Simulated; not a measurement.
**Zr3Ti: band-structure calculation**

- system: Zr3Ti (4 atoms in the cell)
- method: DFT r2SCAN, scalar-relativistic, plane waves, PAW, no spin polarisation

The structure was made by a generator, so it may or may not be a known phase. Figures and captions count atoms from 1; the log counts them from 0 in places.

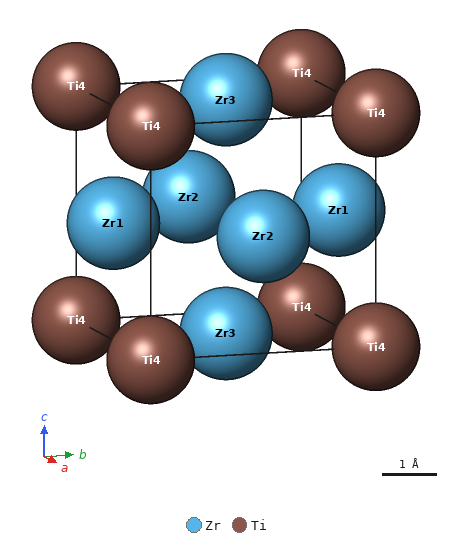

The structure (spheres-only view of the cell of the calculation, seen slightly off an axis; atoms are numbered from 1 in the order of the input). An atom can appear more than once, as a periodic image.

Input file
```yaml
crystal:
  lattice:
    - [4.4300861655, 0.0, 0.0]
    - [0.0, 4.4300861655, 0.0]
    - [0.0, 0.0, 4.4358623824]
  atoms:
    - { symbol: Zr, position: [0.5, 0.0, 0.5] }
    - { symbol: Zr, position: [0.0, 0.5, 0.5] }
    - { symbol: Zr, position: [0.5, 0.5, 0.0] }
    - { symbol: Ti, position: [0.0, 0.0, 0.0] }
basis:
  ecutwfc: 500
kpoints:
  mp_grid: { grid: [10, 10, 14] }
  band_path:
    path:
      - [[0.0, 0.0, 0.0], [0.0, 0.5, 0.0], [0.5, 0.5, 0.0], [0.0, 0.0, 0.0], [0.0, 0.0, 0.5], [0.0, 0.5, 0.5], [0.5, 0.5, 0.5], [0.0, 0.0, 0.5]]
      - [[0.0, 0.5, 0.0], [0.0, 0.5, 0.5]]
      - [[0.5, 0.5, 0.0], [0.5, 0.5, 0.5]]
    npoints: 14
hamiltonian:
  xc: r2scan
scf:
  occupations: { method: gaussian, width: 0.1 }
  n_extra_bands: 10
output:
  forces: true
  stress: true
  eigenvalues: true
  populations: true
  dos: { projected: true, de: 0.02, nscf_kmesh: { grid: [12, 12, 17] } }
  bader: true
  write_density: true
  write_potential: true
  elf: true
  volumetric_format: npy
```

Run on 1 thread of Intel Xeon @ 2.70GHz, 189 GiB of memory available, shared host.

Run as:
```bash
dft run input.yaml --threads 1 --pin off --max-ram 2560MiB --backend cpu --events-out ev --progress --plain --runs-dir out
```

What the program printed
```
scf.n_extra_bands = 10 over 24 filled bands (N_el = 48.0): the run solves 34 bands
Engine: dft, x86_64-unknown-linux-gnu
Pseudopotentials: kind: paw
Pseudopotential: Zr, paw, valence charge 12, recommended cutoff 500 eV (meta_gga), Zr.paw
Pseudopotential: Ti, paw, valence charge 12, recommended cutoff 500 eV (meta_gga), Ti.paw
Functional definition: r2SCAN
  parameter k0 = 0.174
  parameter k1 = 0.065
  parameter a1 = 4.9479
  exchange = r2scan_x(k0 = k0, k1 = k1, a1 = a1)
  correlation = r2scan_c
Crystal: 4 atoms, lattice volume = 87.057 Å³
Basis set: ecut = 500 eV, 2205 PW (Γ), exchange–correlation on 144×144×144 points (64 copies of the dense FFT grid, shifted against one another)
Bands: 34, of which v1, the nominal top of the filled ones, is band 24 counted from 1 (23 counted from 0)
Symmetry: 16 space group operations
Space group: P4/mmm (ITA 123), of the structure as read, at distance tolerance 4.4e-5 Å
k-points: 168 of 1400
Non-local potential: Zr, projectors of the file, l = 0: 3, l = 1: 2, l = 2: 2, l = 3: 2
Non-local potential: Ti, projectors of the file, l = 0: 3, l = 1: 2, l = 2: 3, l = 3: 1
PAW form: soft (Blöchl's): semilocal exchange-correlation on the pseudo side does not see the compensation charge
PAW frozen core: Zr, regenerated for the run's functional (the file was generated under x = pbe(κ = 0.804, μ = 0.2195149727645171), c = pbe(β = 0.06672455060314922))
PAW frozen core: Ti, regenerated for the run's functional (the file was generated under x = pbe(κ = 0.804, μ = 0.2195149727645171), c = pbe(β = 0.06672455060314922))
PAW one-centre angular grid: Zr, 590 points (default); XC on 160 Gauss nodes
PAW one-centre angular grid: Ti, 590 points (default); XC on 160 Gauss nodes
Initial density: superposition of atomic densities (neutral atoms: chi_scale 0, normalization atom), corrected by the library's trained network
Initial wavefunctions: pseudopotential atomic-orbital guess
Functional: x = r2scan, c = r2scan; τ floored in thin density (d = 2e-4 eV/Å³)
SCF iter   1: F=—  HF=-15088.993611 eV  |F-HF|=—  |Δ(HF+E_count)|=         —  Δρ=1.32e-2  dr2=1.95e-1  dr2_τ=2.57e-2  ethr=1.77e-3  ⟨swp⟩=4.4  Hψ=20152  notcnv=0
preconditioner: auto → Kerker (q_TF=auto, 2.471 Å⁻¹)  [metal: Δε(μ)=0.003 eV  Ē_g=3.673 eV  σ=0.100 eV  W_gap=0.02  n_scr=26 (ndim 8)  ℏωp=15.9 eV  f_vac=0.000  D(μ)=5.67/eV (n_scr^D=56)]
SCF iter   2: F=—  HF=-15089.110072 eV  |F-HF|=—  |Δ(HF+E_count)|=   1.16e-1  Δρ=1.47e-2  dr2=4.13e-1  dr2_τ=1.84e-2  ethr=4.06e-4  ⟨swp⟩=2.0  Hψ=11616  notcnv=0  defer=480
SCF iter   3: F=—  HF=-15089.085364 eV  |F-HF|=—  |Δ(HF+E_count)|=   2.47e-2  Δρ=4.39e-3  dr2=1.68e-2  dr2_τ=7.89e-4  ethr=4.06e-4  ⟨swp⟩=2.0  Hψ=7111  notcnv=0  defer=480
SCF iter   4: F=—  HF=-15089.084795 eV  |F-HF|=—  |Δ(HF+E_count)|=   5.69e-4  Δρ=1.18e-3  dr2=1.81e-3  dr2_τ=8.48e-5  ethr=3.49e-5  ⟨swp⟩=3.0  Hψ=8933  notcnv=0  defer=480
SCF iter   5: F=—  HF=-15089.084804 eV  |F-HF|=—  |Δ(HF+E_count)|=   8.92e-6  Δρ=2.50e-4  dr2=6.65e-5  dr2_τ=2.18e-6  ethr=3.77e-6  ⟨swp⟩=3.0  Hψ=9485  notcnv=0  defer=480
SCF iter   6: F=—  HF=-15089.084803 eV  |F-HF|=—  |Δ(HF+E_count)|=   1.59e-7  Δρ=4.08e-5  dr2=2.37e-6  dr2_τ=3.07e-7  ethr=1.39e-7  ⟨swp⟩=2.0  Hψ=6375  notcnv=0  defer=478
SCF iter   7: F=—  HF=-15089.084804 eV  |F-HF|=—  |Δ(HF+E_count)|=   5.57e-7  Δρ=1.81e-5  dr2=4.89e-7  dr2_τ=2.95e-8  ethr=4.93e-9  ⟨swp⟩=2.0  Hψ=8302  notcnv=0  defer=478
SCF iter   8: F=-15089.084804 eV  HF=-15089.084804 eV  |F-HF|=1.42e-8  |Δ(HF+E_count)|=   1.28e-8  Δρ=5.66e-6  dr2=4.31e-8  dr2_τ=6.11e-9  ethr=2.08e-10  ⟨swp⟩=10.1  Hψ=36150  notcnv=0
SCF 1 converged in 8 iterations: F = -15089.084804 eV  dr2 = 4.31e-8
  greatest PAW one-centre occupation: 1.000 electrons in one spin orbital (limit 2), on the Ti atom at site 3 (counted from 0), in its partial waves of l = 1
```

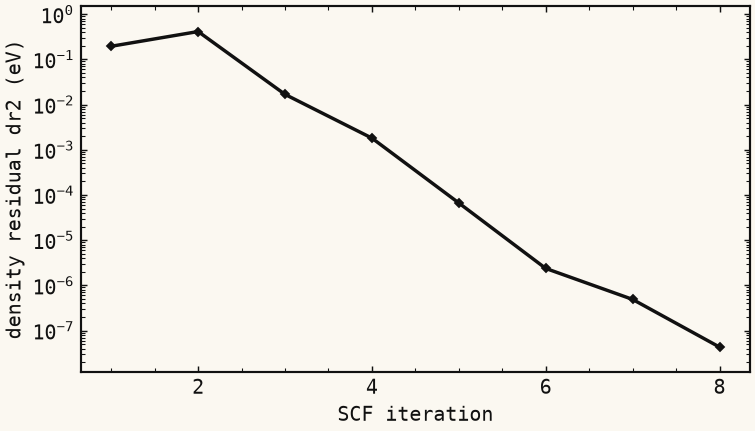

Convergence of the self-consistent field: density residual dr2 against the SCF iteration. The residual comes down, with one marked jump up, by a factor of about 2, at step 2.

```
NSCF: frozen V_eff on 129 k-points
NSCF: frozen V_eff on 252 k-points
SCF converged after 8 iterations
Free energy (F): -15089.084804 eV
Harris-Foulkes:  -15089.084804 eV  (|F-HF|=1.42e-8)
Internal energy: -15089.055305 eV  (E = F + TS)
E sigma→0 (E₀):  -15089.070054 eV
Entropy (-TS):   -0.029499 eV (-7.375 meV/atom)
Fermi energy:    13.808023 eV
--- Per-component energies (eV) ---
  E_band       = -486.833385
  E_kinetic    = 1268.170259
  E_local      = -2709.974740  (includes V_loc(G=0)·N_el)
  E_nonlocal   = 247.931293
  E_hartree    = 923.754001
  E_xc         = -558.246542
  E_vxc        = -763.869155  (∫ρ·V_xc dr)
  E_paw        = -9969.818977  (= ΣΔE_a)
  E_vpaw       = -423.153840  (= ΣTr[D̂ρ^β])
  E_aug_tail   = 0.000123  (compensation charges beyond the density's cutoff)
  E_vtau       = 46.555729  (kinetic-family band-sum trace: ∫τ·v_τ [+ j·A + Jᵃ·Aᵃ] dr)
  E_ewald      = -4290.123040
  E_core_change = -0.747682  (= ΣΔE_core)
  E_smearing   = -0.029499  (= −TS)
  E_closure    = 0.000000  (closes the sum)
  Σ components = -15089.084804   (vs F -15089.084804, Δ=0.00e0)
--- Forces (eV/Å), atoms counted from 1 ---
  atom   1  Zr    -0.00000000     0.00000000     0.00000000
  atom   2  Zr     0.00000000     0.00000000     0.00000000
  atom   3  Zr     0.00000000     0.00000000     0.00000000
  atom   4  Ti     0.00000000     0.00000000     0.00000000
  max |Σ_I F_I| component: 2.07e-29 eV/Å
--- Stress (GPa, compression-positive) ---
        0.336303       0.000000       0.000000
        0.000000       0.336303       0.000000
        0.000000       0.000000       0.358385
  P = ⅓ Tr σ = 0.3437 GPa (3.437 kbar)
--- Band table (eV; the first three rows and the last of 168) ---
  k-point 0: bands = ["-45.5421", "-36.4447", "-36.2480", "-36.2458", "-20.7305", "-20.7285", "-20.7285", "-14.1419", "-14.1406", "-14.1406", "-13.6045", "-13.6045", "-13.6033", "-13.3278", "-13.3260", "-13.3260", "7.8008", "10.3537", "11.0235", "11.0254", "11.6402", "11.6402", "11.6435", "14.8020", "14.8137", "14.8137", "16.7287", "16.7511", "16.7511", "16.7517", "16.7645", "18.3613", "18.3613", "18.3672"]
  k-point 1: bands = ["-45.5421", "-36.4426", "-36.2503", "-36.2458", "-20.7305", "-20.7284", "-20.7284", "-14.1350", "-14.1350", "-14.1334", "-13.6066", "-13.6066", "-13.6044", "-13.3400", "-13.3304", "-13.3304", "7.8591", "10.3971", "11.0417", "11.0749", "11.6722", "11.6774", "11.6774", "14.7448", "14.8423", "14.8423", "16.5004", "16.5325", "16.5325", "16.7731", "16.7986", "18.3573", "18.4741", "18.4741"]
  k-point 2: bands = ["-45.5421", "-36.4362", "-36.2568", "-36.2457", "-20.7302", "-20.7281", "-20.7281", "-14.1189", "-14.1189", "-14.1083", "-13.6134", "-13.6134", "-13.6075", "-13.3754", "-13.3425", "-13.3425", "8.0313", "10.5201", "11.0910", "11.2194", "11.7580", "11.7885", "11.7885", "14.5807", "14.9268", "14.9268", "16.0567", "16.0567", "16.1088", "16.6958", "16.7973", "18.3316", "18.3498", "18.5231"]
  k-point 167: bands = ["-45.5416", "-36.3131", "-36.3108", "-36.3108", "-20.7363", "-20.7344", "-20.7344", "-14.4584", "-14.0482", "-14.0467", "-14.0467", "-13.3717", "-13.3669", "-13.3320", "-13.3320", "-13.3293", "10.3428", "10.9553", "10.9558", "10.9558", "14.5555", "14.5555", "14.5557", "14.5719", "14.5843", "14.6111", "14.6222", "14.6222", "14.8888", "14.8888", "14.9019", "15.1379", "18.1086", "18.1086"]
--- Löwdin populations: 4 sites ---
  site symbol       q [e]
     0     Zr     12.0189
     1     Zr     12.0189
     2     Zr     12.0177
     3     Ti     11.5504
  spilling = 0.008210 (of n_electrons = 48.000000)
--- Bader charges: 4 sites ---
  site symbol  charge [e]  shift [e]
     0     Zr     -0.0479     0.0000
     1     Zr     -0.0479     0.0000
     2     Zr     -0.0373     0.0000
     3     Ti      0.1331     0.0000
  estimated error of the sums over rays = 4.2e-4 e
```

File bader_charges.tsv
```
# site	symbol	x_ang	y_ang	z_ang	partial_charge_e	electrons	volume_ang3	relative_density_drop	shared_charge_e	partial_wave_shift_e
# quadrature_error_electrons = 4.2e-4
0	Zr	2.2150	0.0000	2.2179	-0.04791	40.04791	22.88	-	-0.04791	0.00000
1	Zr	0.0000	2.2150	2.2179	-0.04792	40.04792	22.88	-	-0.04792	0.00000
2	Zr	2.2150	2.2150	0.0000	-0.03726	40.03726	22.83	-	-0.03726	0.00000
3	Ti	0.0000	0.0000	0.0000	0.13309	21.86691	18.47	-	0.13309	0.00000
```

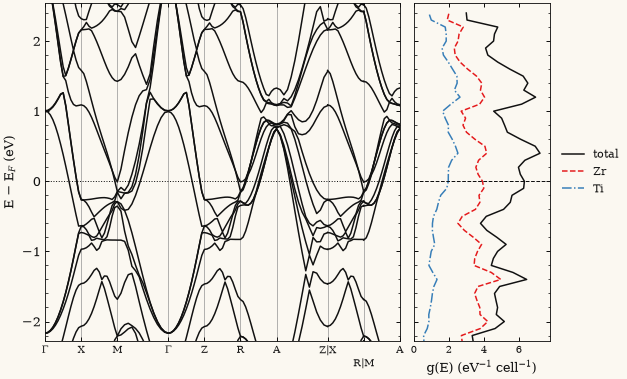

Band structure along Γ–X–M–Γ–Z–R–A–Z|X–R|M–A and density of states (projected on Löwdin-orthogonalised atomic shells), with energies from the Fermi level. Bands cross the Fermi level: a metal at this level of theory.

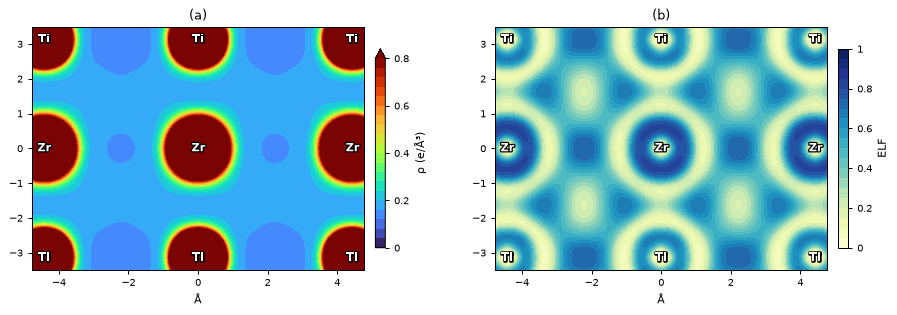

(a) valence charge density (pseudo); (b) ELF on the (011) plane of the conventional cell. The section cuts through Zr and Ti sites. Zr–Ti (3.13 Å): ρ is about 0.17 e/Å³ halfway; the ELF is about 0.25 at the midpoint (no localised pair between them). Away from the nuclei the density in this plane falls to 0.15 e/Å³ at its lowest.The strong features right at Zr and Ti lie inside the PAW spheres (semicore, d or f shells) and say nothing about bonding. Core electrons are frozen (PAW), so the fields are smoothed inside the atomic spheres.

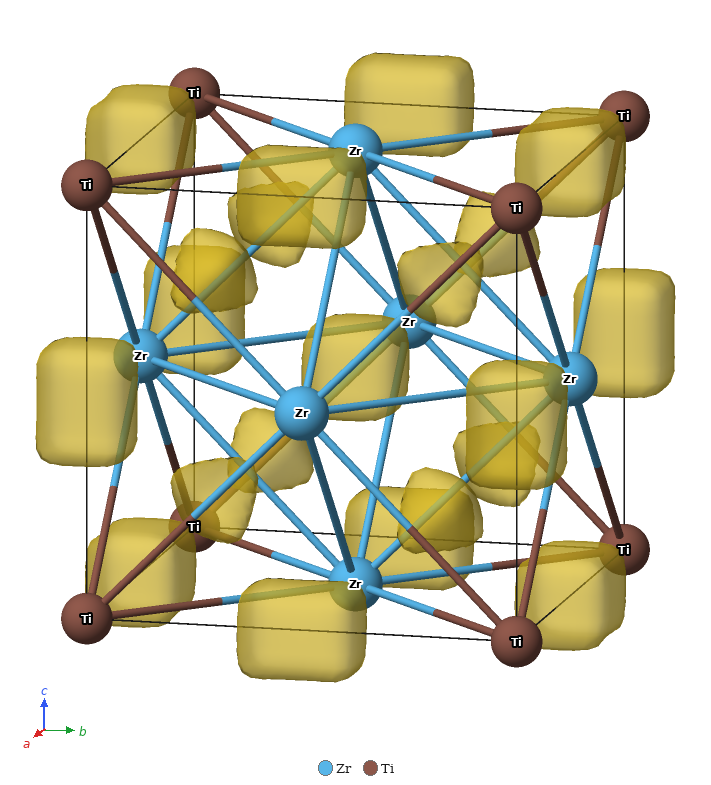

Isosurface of the ELF at 0.55 (yellow), seen slightly off an axis. Core shells and regions of very low density are left out. Sticks mark near contacts. The outline is the cell set on symmetry axes. Along the contacts the grid gives the following. Zr–Zr (3.13 Å): the ELF is about 0.20 at the midpoint (no localised pair between them). Zr–Ti (3.13 Å): the ELF is about 0.25 at the midpoint; no shared electron pair.

Key numbers

| quantity | value |
| --- | --- |
| outcome | converged |
| space group (tolerance 0.01 Å) | Pm-3m (221) |
| electrons treated | 48 |
| free energy | −15089.0848 eV |
| Fermi energy | 13.808 eV |
| gap on the k-point mesh | none (metallic) |
| pressure | 0.34 GPa |
| largest force (length of the vector) | under 0.001 eV/Å |
| wall time | 2 min |
| peak memory | 1 GiB |
